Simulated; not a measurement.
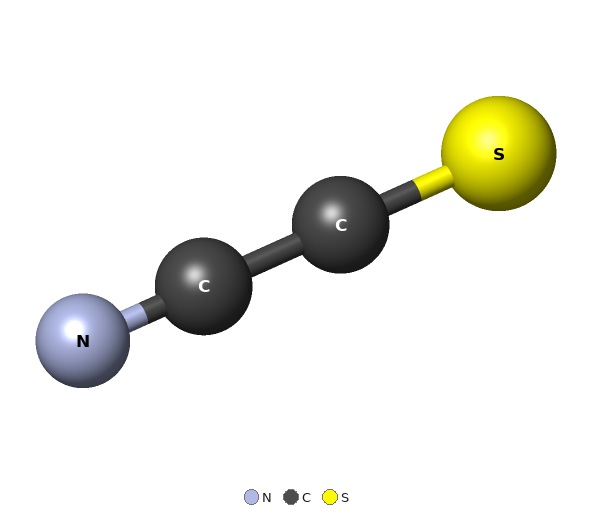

Charge 0, doublet. Computed geometry: PBE0-D4/def2-TZVP optimisation. No frequency run is at hand to confirm it as a minimum. Method: UKS PBE0-D4/def2-TZVP.

Predict the main results.

The species is C₂NS.
- dipole moment: 2.86 D
- ⟨S²⟩ of the determinant: 0.766

Timing: the PBE0-D4/def2-TZVP run behind this (4 atoms in its input) needed 1.9 min of wall time on 2 threads of Arm Neoverse V2. The host was shared with other jobs. The program was a development build.
